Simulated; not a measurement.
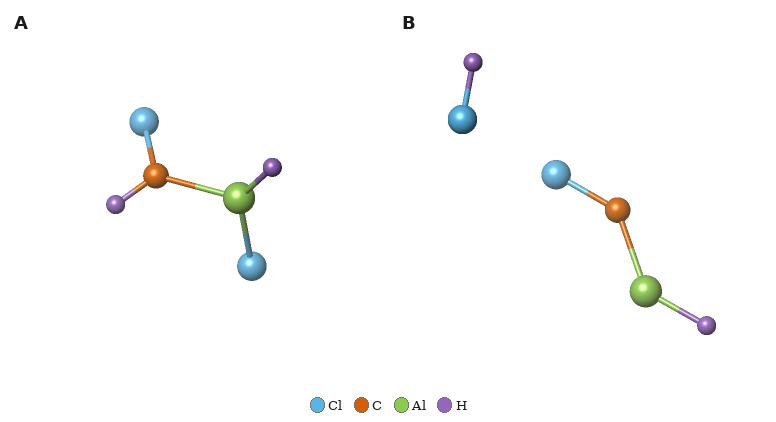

2 stationary structures of one formula. The species has charge +1 and is a spin singlet. Geometries: PBE0-D4/def2-TZVP. Electronic energies: RHF-CCSD(T) (frozen core)/def2-TZVPP, without zero-point energy. No frequency run is at hand to confirm each as a minimum. Each is one conformer, not always the lowest.

Question: Which is lowest in energy, and by how much?

Answer: A is lowest (C1); B lies 365.1 kJ/mol above it (C1).

Give E(B) − E(A) in kJ/mol at these levels too: PBE-D4/def2-TZVPP; PBE0-D4/def2-TZVP; B3LYP-D4/def2-TZVPP; ωB97M-V/def2-TZVPP; PBE0-D4/def2-TZVPP; r2SCAN-D4/def2-TZVPP; RHF-CCSD(T) (frozen core)/def2-TZVPP.

| level | E(B) − E(A) (kJ/mol) |
| --- | --- |
| PBE-D4/def2-TZVPP | +350.5 |
| PBE0-D4/def2-TZVP | +378.3 |
| B3LYP-D4/def2-TZVPP | +363.5 |
| ωB97M-V/def2-TZVPP | +378.2 |
| PBE0-D4/def2-TZVPP | +376.8 |
| r2SCAN-D4/def2-TZVPP | +376.4 |
| RHF-CCSD(T) (frozen core)/def2-TZVPP | +365.1 |

Run times: 14 timed runs behind this (inputs of 6 atoms) took 2.5 to 93 s of wall time each (median 6.3 s), on 2 threads of Arm Neoverse V1. Of these: PBE-D4/def2-TZVPP (2 runs), 2.5 to 3.3 s each; PBE0-D4/def2-TZVP relaxation, 93 s. This isn't a like-for-like benchmark. The hosts were shared, and the program was a development build.
